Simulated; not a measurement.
# Si2NH8F: molecular dynamics (part 2 of 5)

Si2NH8F; UKS PBE0-D4/6-31G. It belongs to a series of runs on one base structure; here: dynamics from the start.

Geometry of the input (Å):
```
Si -0.6148  -0.3580  -0.4741
F  1.2551  -0.3639  -1.1981
H  -0.8457  -1.0917  -1.7127
H  -2.0013  0.1263  -0.1873
Si 0.2155  -1.1180  1.5348
H  1.0720  0.8264  -1.2632
N  0.0411  1.6071  -0.9328
H  -0.0025  -0.1570  2.6257
H  -0.5019  -2.3421  1.9067
H  1.6442  -1.4358  1.5535
H  -0.4359  2.0661  -1.6901
H  0.1742  2.2406  -0.1626
```

**Output, continued**
```
md step    94: t =    47.00 fs  T =   357.7 K  F+E_penalty+E_count = -20077.74782883 eV  E_kin = 0.462407 eV  conserved = -20077.28542164 eV  (24 SCF iters, 3 dispersion substeps)
md step    95: t =    47.50 fs  T =   305.2 K  F+E_penalty+E_count = -20077.67647587 eV  E_kin = 0.394448 eV  conserved = -20077.28202781 eV  (24 SCF iters, 3 dispersion substeps)
md step    96: t =    48.00 fs  T =   318.2 K  F+E_penalty+E_count = -20077.69435698 eV  E_kin = 0.411261 eV  conserved = -20077.28309559 eV  (25 SCF iters, 3 dispersion substeps)
md step    97: t =    48.50 fs  T =   387.4 K  F+E_penalty+E_count = -20077.78740830 eV  E_kin = 0.500785 eV  conserved = -20077.28662371 eV  (25 SCF iters, 3 dispersion substeps)
md step    98: t =    49.00 fs  T =   473.7 K  F+E_penalty+E_count = -20077.90166303 eV  E_kin = 0.612299 eV  conserved = -20077.28936386 eV  (24 SCF iters, 3 dispersion substeps)
md step    99: t =    49.50 fs  T =   541.1 K  F+E_penalty+E_count = -20077.98997365 eV  E_kin = 0.699439 eV  conserved = -20077.29053447 eV  (23 SCF iters, 3 dispersion substeps)
md step   100: t =    50.00 fs  T =   570.4 K  F+E_penalty+E_count = -20078.02790172 eV  E_kin = 0.737317 eV  conserved = -20077.29058453 eV  (24 SCF iters, 3 dispersion substeps)
md step   101: t =    50.50 fs  T =   557.1 K  F+E_penalty+E_count = -20078.00981440 eV  E_kin = 0.720049 eV  conserved = -20077.28976571 eV  (24 SCF iters, 3 dispersion substeps)
md step   102: t =    51.00 fs  T =   508.2 K  F+E_penalty+E_count = -20077.94510826 eV  E_kin = 0.656852 eV  conserved = -20077.28825654 eV  (24 SCF iters, 3 dispersion substeps)
md step   103: t =    51.50 fs  T =   439.9 K  F+E_penalty+E_count = -20077.85501545 eV  E_kin = 0.568587 eV  conserved = -20077.28642847 eV  (24 SCF iters, 3 dispersion substeps)
md step   104: t =    52.00 fs  T =   372.9 K  F+E_penalty+E_count = -20077.76669378 eV  E_kin = 0.481955 eV  conserved = -20077.28473878 eV  (25 SCF iters, 3 dispersion substeps)
md step   105: t =    52.50 fs  T =   326.7 K  F+E_penalty+E_count = -20077.70590530 eV  E_kin = 0.422338 eV  conserved = -20077.28356747 eV  (25 SCF iters, 3 dispersion substeps)
md step   106: t =    53.00 fs  T =   315.3 K  F+E_penalty+E_count = -20077.69072994 eV  E_kin = 0.407553 eV  conserved = -20077.28317662 eV  (25 SCF iters, 3 dispersion substeps)
md step   107: t =    53.50 fs  T =   343.0 K  F+E_penalty+E_count = -20077.72714413 eV  E_kin = 0.443399 eV  conserved = -20077.28374548 eV  (27 SCF iters, 3 dispersion substeps)
md step   108: t =    54.00 fs  T =   402.9 K  F+E_penalty+E_count = -20077.80619290 eV  E_kin = 0.520826 eV  conserved = -20077.28536665 eV  (25 SCF iters, 3 dispersion substeps)
md step   109: t =    54.50 fs  T =   475.9 K  F+E_penalty+E_count = -20077.90304289 eV  E_kin = 0.615142 eV  conserved = -20077.28790122 eV  (25 SCF iters, 3 dispersion substeps)
md step   110: t =    55.00 fs  T =   533.4 K  F+E_penalty+E_count = -20077.98020002 eV  E_kin = 0.689533 eV  conserved = -20077.29066689 eV  (25 SCF iters, 3 dispersion substeps)
md step   111: t =    55.50 fs  T =   547.0 K  F+E_penalty+E_count = -20077.99921616 eV  E_kin = 0.707005 eV  conserved = -20077.29221166 eV  (25 SCF iters, 3 dispersion substeps)
md step   112: t =    56.00 fs  T =   504.3 K  F+E_penalty+E_count = -20077.94284485 eV  E_kin = 0.651884 eV  conserved = -20077.29096089 eV  (25 SCF iters, 3 dispersion substeps)
md step   113: t =    56.50 fs  T =   424.7 K  F+E_penalty+E_count = -20077.83621093 eV  E_kin = 0.549008 eV  conserved = -20077.28720328 eV  (25 SCF iters, 3 dispersion substeps)
md step   114: t =    57.00 fs  T =   352.4 K  F+E_penalty+E_count = -20077.73940180 eV  E_kin = 0.455448 eV  conserved = -20077.28395378 eV  (25 SCF iters, 3 dispersion substeps)
md step   115: t =    57.50 fs  T =   324.8 K  F+E_penalty+E_count = -20077.70351488 eV  E_kin = 0.419862 eV  conserved = -20077.28365306 eV  (25 SCF iters, 3 dispersion substeps)
md step   116: t =    58.00 fs  T =   348.3 K  F+E_penalty+E_count = -20077.73563697 eV  E_kin = 0.450238 eV  conserved = -20077.28539945 eV  (25 SCF iters, 3 dispersion substeps)
md step   117: t =    58.50 fs  T =   403.4 K  F+E_penalty+E_count = -20077.80887014 eV  E_kin = 0.521377 eV  conserved = -20077.28749300 eV  (25 SCF iters, 3 dispersion substeps)
md step   118: t =    59.00 fs  T =   462.3 K  F+E_penalty+E_count = -20077.88690807 eV  E_kin = 0.597513 eV  conserved = -20077.28939525 eV  (25 SCF iters, 3 dispersion substeps)
md step   119: t =    59.50 fs  T =   498.9 K  F+E_penalty+E_count = -20077.93553077 eV  E_kin = 0.644909 eV  conserved = -20077.29062204 eV  (24 SCF iters, 3 dispersion substeps)
md step   120: t =    60.00 fs  T =   495.9 K  F+E_penalty+E_count = -20077.93156986 eV  E_kin = 0.641059 eV  conserved = -20077.29051099 eV  (24 SCF iters, 3 dispersion substeps)
md step   121: t =    60.50 fs  T =   451.6 K  F+E_penalty+E_count = -20077.87278306 eV  E_kin = 0.583747 eV  conserved = -20077.28903602 eV  (24 SCF iters, 3 dispersion substeps)
md step   122: t =    61.00 fs  T =   380.4 K  F+E_penalty+E_count = -20077.77860195 eV  E_kin = 0.491744 eV  conserved = -20077.28685826 eV  (25 SCF iters, 3 dispersion substeps)
md step   123: t =    61.50 fs  T =   306.2 K  F+E_penalty+E_count = -20077.68058048 eV  E_kin = 0.395809 eV  conserved = -20077.28477103 eV  (25 SCF iters, 3 dispersion substeps)
md step   124: t =    62.00 fs  T =   252.9 K  F+E_penalty+E_count = -20077.61016924 eV  E_kin = 0.326844 eV  conserved = -20077.28332535 eV  (25 SCF iters, 3 dispersion substeps)
md step   125: t =    62.50 fs  T =   237.4 K  F+E_penalty+E_count = -20077.58963229 eV  E_kin = 0.306828 eV  conserved = -20077.28280460 eV  (25 SCF iters, 3 dispersion substeps)
md step   126: t =    63.00 fs  T =   265.9 K  F+E_penalty+E_count = -20077.62707018 eV  E_kin = 0.343745 eV  conserved = -20077.28332553 eV  (25 SCF iters, 3 dispersion substeps)
md step   127: t =    63.50 fs  T =   332.3 K  F+E_penalty+E_count = -20077.71439278 eV  E_kin = 0.429511 eV  conserved = -20077.28488201 eV  (25 SCF iters, 3 dispersion substeps)
md step   128: t =    64.00 fs  T =   418.1 K  F+E_penalty+E_count = -20077.82772568 eV  E_kin = 0.540471 eV  conserved = -20077.28725440 eV  (25 SCF iters, 3 dispersion substeps)
md step   129: t =    64.50 fs  T =   496.5 K  F+E_penalty+E_count = -20077.93158832 eV  E_kin = 0.641776 eV  conserved = -20077.28981237 eV  (27 SCF iters, 3 dispersion substeps)
md step   130: t =    65.00 fs  T =   540.0 K  F+E_penalty+E_count = -20077.98939378 eV  E_kin = 0.697940 eV  conserved = -20077.29145343 eV  (25 SCF iters, 3 dispersion substeps)
md step   131: t =    65.50 fs  T =   533.1 K  F+E_penalty+E_count = -20077.98026158 eV  E_kin = 0.689134 eV  conserved = -20077.29112747 eV  (25 SCF iters, 3 dispersion substeps)
md step   132: t =    66.00 fs  T =   483.3 K  F+E_penalty+E_count = -20077.91358741 eV  E_kin = 0.624659 eV  conserved = -20077.28892801 eV  (25 SCF iters, 3 dispersion substeps)
md step   133: t =    66.50 fs  T =   417.8 K  F+E_penalty+E_count = -20077.82639611 eV  E_kin = 0.540094 eV  conserved = -20077.28630190 eV  (25 SCF iters, 3 dispersion substeps)
md step   134: t =    67.00 fs  T =   369.3 K  F+E_penalty+E_count = -20077.76186756 eV  E_kin = 0.477315 eV  conserved = -20077.28455297 eV  (25 SCF iters, 3 dispersion substeps)
md step   135: t =    67.50 fs  T =   359.7 K  F+E_penalty+E_count = -20077.74901760 eV  E_kin = 0.464905 eV  conserved = -20077.28411258 eV  (25 SCF iters, 3 dispersion substeps)
md step   136: t =    68.00 fs  T =   393.5 K  F+E_penalty+E_count = -20077.79402287 eV  E_kin = 0.508692 eV  conserved = -20077.28533083 eV  (25 SCF iters, 3 dispersion substeps)
md step   137: t =    68.50 fs  T =   454.6 K  F+E_penalty+E_count = -20077.87560932 eV  E_kin = 0.587654 eV  conserved = -20077.28795490 eV  (24 SCF iters, 3 dispersion substeps)
md step   138: t =    69.00 fs  T =   511.0 K  F+E_penalty+E_count = -20077.95085509 eV  E_kin = 0.660465 eV  conserved = -20077.29038970 eV  (24 SCF iters, 3 dispersion substeps)
md step   139: t =    69.50 fs  T =   532.3 K  F+E_penalty+E_count = -20077.97908455 eV  E_kin = 0.688027 eV  conserved = -20077.29105759 eV  (24 SCF iters, 3 dispersion substeps)
md step   140: t =    70.00 fs  T =   507.3 K  F+E_penalty+E_count = -20077.94555719 eV  E_kin = 0.655760 eV  conserved = -20077.28979758 eV  (24 SCF iters, 3 dispersion substeps)
md step   141: t =    70.50 fs  T =   447.0 K  F+E_penalty+E_count = -20077.86531533 eV  E_kin = 0.577781 eV  conserved = -20077.28753408 eV  (24 SCF iters, 3 dispersion substeps)
md step   142: t =    71.00 fs  T =   375.3 K  F+E_penalty+E_count = -20077.77040665 eV  E_kin = 0.485113 eV  conserved = -20077.28529317 eV  (24 SCF iters, 3 dispersion substeps)
md step   143: t =    71.50 fs  T =   317.6 K  F+E_penalty+E_count = -20077.69425552 eV  E_kin = 0.410545 eV  conserved = -20077.28371090 eV  (25 SCF iters, 3 dispersion substeps)
md step   144: t =    72.00 fs  T =   292.5 K  F+E_penalty+E_count = -20077.66116297 eV  E_kin = 0.378113 eV  conserved = -20077.28305040 eV  (25 SCF iters, 3 dispersion substeps)
md step   145: t =    72.50 fs  T =   308.0 K  F+E_penalty+E_count = -20077.68148156 eV  E_kin = 0.398114 eV  conserved = -20077.28336773 eV  (25 SCF iters, 3 dispersion substeps)
md step   146: t =    73.00 fs  T =   360.3 K  F+E_penalty+E_count = -20077.75037850 eV  E_kin = 0.465772 eV  conserved = -20077.28460610 eV  (25 SCF iters, 3 dispersion substeps)
md step   147: t =    73.50 fs  T =   435.0 K  F+E_penalty+E_count = -20077.84887174 eV  E_kin = 0.562315 eV  conserved = -20077.28655682 eV  (26 SCF iters, 3 dispersion substeps)
md step   148: t =    74.00 fs  T =   509.7 K  F+E_penalty+E_count = -20077.94759943 eV  E_kin = 0.658852 eV  conserved = -20077.28874727 eV  (25 SCF iters, 3 dispersion substeps)
md step   149: t =    74.50 fs  T =   560.3 K  F+E_penalty+E_count = -20078.01472192 eV  E_kin = 0.724302 eV  conserved = -20077.29042011 eV  (25 SCF iters, 3 dispersion substeps)
these checks for a lower state are left out or cut short: starts, cluster_reference, orbital_swaps, neighbouring_geometries, increment
802 factors; integrals over basis functions are off by at most 1.7e-4 eV
mean field evaluation 864: about -20077.8399 eV, gradient 4.3e-5 eV
mean field -20077.83986740 eV, -737.8470058782 hartree, gradient 4.3e-5 eV, S^2 0.000000; 0 other end points of the search recorded, 0 dependent functions left out
the calculation of the forces begins
reference -20077.83989713 eV, -737.8470069708 hartree; 26, 26 occupied and 34, 34 virtual orbitals, 802 factors
802 factors; integrals over basis functions are off by at most 1.7e-4 eV
mean field -20077.83986740 eV, -737.8470058782 hartree, gradient 4.3e-5 eV, S^2 0.000000; 1 other end points of the search recorded, 0 dependent functions left out
the calculation of the forces begins
reference -20077.83989713 eV, -737.8470069708 hartree; 26, 26 occupied and 34, 34 virtual orbitals, 802 factors
md step   150: t =    75.00 fs  T =   570.0 K  F+E_penalty+E_count = -20078.02766830 eV  E_kin = 0.736811 eV  conserved = -20077.29085745 eV  (27 SCF iters, 3 dispersion substeps)
```

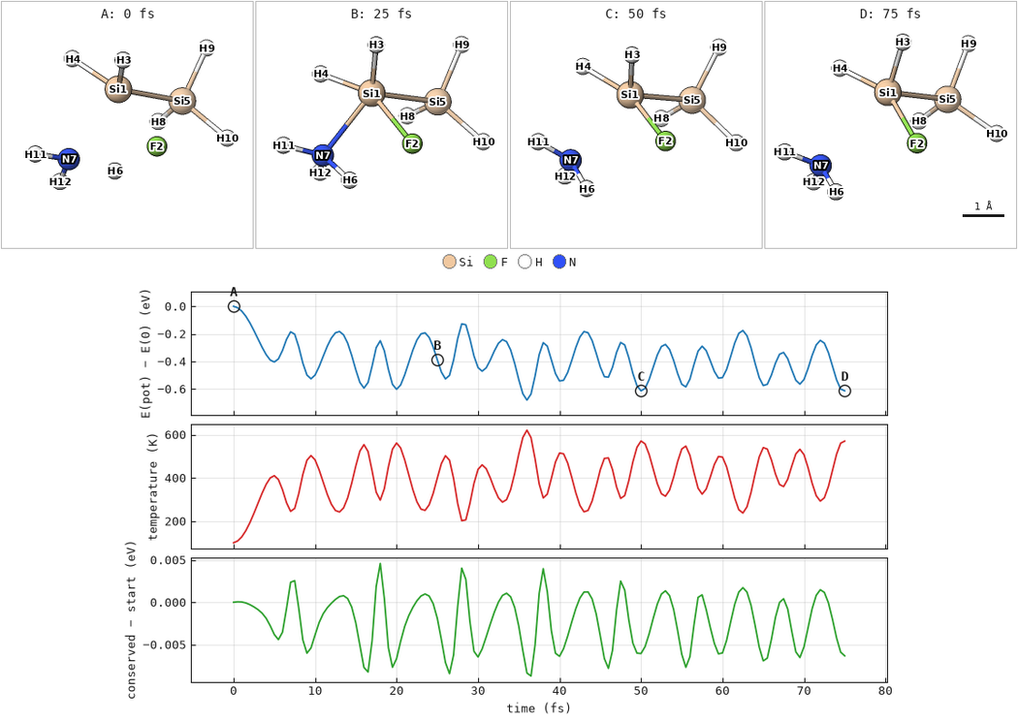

**Figure 1.** Frames of the molecular dynamics (ball-and-stick, seen at a tilt) above the curves, on which the letters mark them. The trajectory kept here has 151 frames over 75 fs. The temperature starts at 100 K, ranges from 100 to 621 K and averages 413 K over the second half. The potential energy ends 0.614 eV below its first value. The conserved quantity stays within 0.013 eV. After an unweighted best fit of the last frame on the first, the root-mean-square displacement is 0.42 Å, and H6 has moved furthest (1.00 Å).

```
Total energy: -20078.02769804 eV, -737.8539085269 hartree
Atom 0 at    -0.460771    -0.451702    -0.512198 Å, force     1.055573     0.046853     0.285066 eV/Å
Atom 1 at     1.155513    -0.404315    -1.304696 Å, force    -1.188190     0.261724     0.213927 eV/Å
Atom 2 at    -1.056071    -1.617447    -1.240419 Å, force     0.129529    -0.173800    -0.371105 eV/Å
Atom 3 at    -1.770479     0.214610    -0.104143 Å, force     0.143805     0.470141    -0.352864 eV/Å
Atom 4 at     0.172490    -1.176159     1.643907 Å, force    -0.182319     0.357698     0.160282 eV/Å
Atom 5 at     0.865277     1.914530    -1.452724 Å, force     2.735863    -0.351025    -1.038925 eV/Å
Atom 6 at     0.016486     1.898153    -0.999802 Å, force    -2.825861     0.594532     1.575734 eV/Å
Atom 7 at    -0.067174    -0.105394     2.691563 Å, force    -0.098447    -0.048004    -0.095755 eV/Å
Atom 8 at    -0.667376    -2.356896     2.013849 Å, force    -0.264890    -0.111092     0.073264 eV/Å
Atom 9 at     1.565455    -1.605512     1.862549 Å, force     0.577448    -0.146069    -0.103738 eV/Å
Atom 10 at    -0.681790     2.306377    -1.630312 Å, force    -0.047716    -0.297188     0.448765 eV/Å
Atom 11 at     0.041038     2.431012    -0.108687 Å, force    -0.034794    -0.603770    -0.794652 eV/Å
Dipole moment:    -0.262849     0.988019    -0.175179 e Å
```

**Trajectory as extended XYZ (Å, eV, eV/Å), 63 of the 151 frames kept, from step=0 to step=150**
```
12
Properties=species:S:1:pos:R:3:forces:R:3 step=0 time_fs=0.0 energy=-20077.41379 temperature=100.0
Si   -0.6148   -0.3580   -0.4741    0.0275   2.2294  -0.4406
F     1.2551   -0.3639   -1.1981    0.9684   0.0882  -0.1868
H    -0.8457   -1.0917   -1.7127   -0.2890  -0.7180  -0.5129
H    -2.0013    0.1263   -0.1873   -0.5481   0.0524   0.3773
Si    0.2155   -1.1180    1.5348    0.0924  -0.1694  -0.0331
H     1.0720    0.8264   -1.2632   -1.3078   1.1054   0.4546
N     0.0411    1.6071   -0.9328    1.4079  -2.6019  -0.2434
H    -0.0025   -0.1570    2.6257   -0.2287   0.5543   0.3993
H    -0.5019   -2.3421    1.9067   -0.4437  -0.6147   0.2144
H     1.6442   -1.4358    1.5535    0.6659  -0.1339  -0.1337
H    -0.4359    2.0661   -1.6901   -0.3367   0.0646  -0.3083
H     0.1742    2.2406   -0.1626   -0.0081   0.1435   0.4132
12
Properties=species:S:1:pos:R:3:forces:R:3 step=2 time_fs=1.0 energy=-20077.44862 temperature=127.0
Si   -0.6142   -0.3572   -0.4749    0.2681   1.9050  -0.6868
F     1.2545   -0.3664   -1.1972    0.8930   0.0922  -0.1433
H    -0.8513   -1.0901   -1.7278   -0.2491  -0.5901  -0.3007
H    -1.9883    0.1077   -0.1777   -0.8005   0.1855   0.4134
Si    0.2154   -1.1165    1.5351    0.3576  -0.2680  -0.0642
H     1.0550    0.8326   -1.2517   -1.2506   1.1962   0.3377
N     0.0412    1.6085   -0.9343    1.5194  -2.8089   0.1216
H    -0.0036   -0.1593    2.6285   -0.2438   0.5466   0.4135
H    -0.5017   -2.3477    1.8877   -0.4380  -0.5932   0.2317
H     1.6561   -1.4405    1.5596    0.4122  -0.0709  -0.1322
H    -0.4454    2.0649   -1.6774   -0.4513   0.2386  -0.5653
H     0.1790    2.2301   -0.1551   -0.0170   0.1670   0.3747
12
Properties=species:S:1:pos:R:3:forces:R:3 step=5 time_fs=2.5 energy=-20077.59070 temperature=236.4
Si   -0.6132   -0.3548   -0.4765    0.4594   1.2733  -1.1193
F     1.2545   -0.3700   -1.1959    0.6379   0.0353  -0.0250
H    -0.8640   -1.0978   -1.7550   -0.1792  -0.3113   0.1398
H    -1.9834    0.0834   -0.1560   -0.9067   0.3172   0.3905
Si    0.2154   -1.1145    1.5356    0.6677  -0.4853   0.1006
H     1.0075    0.8638   -1.2289   -1.0687   1.4002   0.1101
N     0.0434    1.6070   -0.9364    1.2626  -2.4352   0.4144
H    -0.0095   -0.1533    2.6397   -0.2216   0.3747   0.2664
H    -0.5090   -2.3663    1.8633   -0.2982  -0.3391   0.2021
H     1.6805   -1.4486    1.5663   -0.0548   0.0427  -0.1202
H    -0.4672    2.0672   -1.6681   -0.2181   0.1443  -0.3718
H     0.1858    2.2168   -0.1380   -0.0803  -0.0167   0.0123
12
Properties=species:S:1:pos:R:3:forces:R:3 step=7 time_fs=3.5 energy=-20077.71132 temperature=329.2
Si   -0.6123   -0.3527   -0.4780    0.4644   0.8265  -1.3458
F     1.2549   -0.3724   -1.1951    0.3907  -0.0586   0.0805
H    -0.8747   -1.1070   -1.7721   -0.1413  -0.1227   0.4201
H    -1.9908    0.0708   -0.1368   -0.7596   0.3517   0.3126
Si    0.2157   -1.1134    1.5359    0.7693  -0.6324   0.2897
H     0.9628    0.9010   -1.2120   -0.7600   1.4654  -0.1077
N     0.0459    1.6038   -0.9374    0.6913  -1.7852   0.4627
H    -0.0162   -0.1446    2.6506   -0.1845   0.1918   0.0947
H    -0.5177   -2.3831    1.8495   -0.1539  -0.0836   0.1659
H     1.6967   -1.4536    1.5694   -0.3353   0.1111  -0.1061
H    -0.4847    2.0707   -1.6667    0.1457  -0.0961   0.0063
H     0.1895    2.2081   -0.1258   -0.1267  -0.1679  -0.2729
12
Properties=species:S:1:pos:R:3:forces:R:3 step=10 time_fs=5.0 energy=-20077.81838 temperature=410.1
Si   -0.6106   -0.3490   -0.4812    0.3895   0.2210  -1.5071
F     1.2558   -0.3761   -1.1938   -0.0327  -0.2279   0.2445
H    -0.8933   -1.1226   -1.7895   -0.1081   0.1013   0.7174
H    -2.0147    0.0582   -0.1027   -0.3079   0.3512   0.1211
Si    0.2166   -1.1121    1.5366    0.7574  -0.7917   0.5624
H     0.8847    0.9821   -1.1898    0.6650   0.8114  -0.7126
N     0.0504    1.5970   -0.9384   -1.1730  -0.1712   0.7485
H    -0.0293   -0.1287    2.6681   -0.1144  -0.0962  -0.1791
H    -0.5329   -2.4090    1.8317    0.0651   0.2972   0.1185
H     1.7144   -1.4591    1.5721   -0.6147   0.1805  -0.0777
H    -0.5073    2.0734   -1.6634    0.6366  -0.4189   0.4521
H     0.1927    2.1918   -0.1130   -0.1626  -0.2567  -0.4879
12
Properties=species:S:1:pos:R:3:forces:R:3 step=12 time_fs=6.0 energy=-20077.73453 temperature=345.4
Si   -0.6094   -0.3463   -0.4839    0.3419  -0.0475  -1.4892
F     1.2564   -0.3787   -1.1928   -0.2869  -0.2726   0.3235
H    -0.9070   -1.1321   -1.7930   -0.0961   0.1952   0.8109
H    -2.0349    0.0540   -0.0783    0.0420   0.3330  -0.0267
Si    0.2175   -1.1116    1.5374    0.6530  -0.8374   0.6832
H     0.8388    1.0466   -1.1828    2.7832  -0.5687  -1.4479
N     0.0525    1.5922   -0.9384   -3.4319   1.3874   1.3381
H    -0.0395   -0.1188    2.6780   -0.0676  -0.2559  -0.3292
H    -0.5426   -2.4232    1.8213    0.1821   0.4935   0.1004
H     1.7193   -1.4606    1.5730   -0.6815   0.1986  -0.0560
H    -0.5155    2.0706   -1.6565    0.7286  -0.4571   0.4928
H     0.1929    2.1780   -0.1100   -0.1666  -0.1686  -0.3998
```

Cost: the PBE0-D4/6-31G dynamics run behind this (12 atoms in its input) took 19 min of wall time on one thread of Arm Neoverse N1, with a peak memory of 0.19 GiB. The command was `dft run input.yaml --threads 1 --pin off --max-ram 2048MiB --backend cpu --events-out ev --progress --plain --runs-dir out`. The host was shared, and the program was a development build.
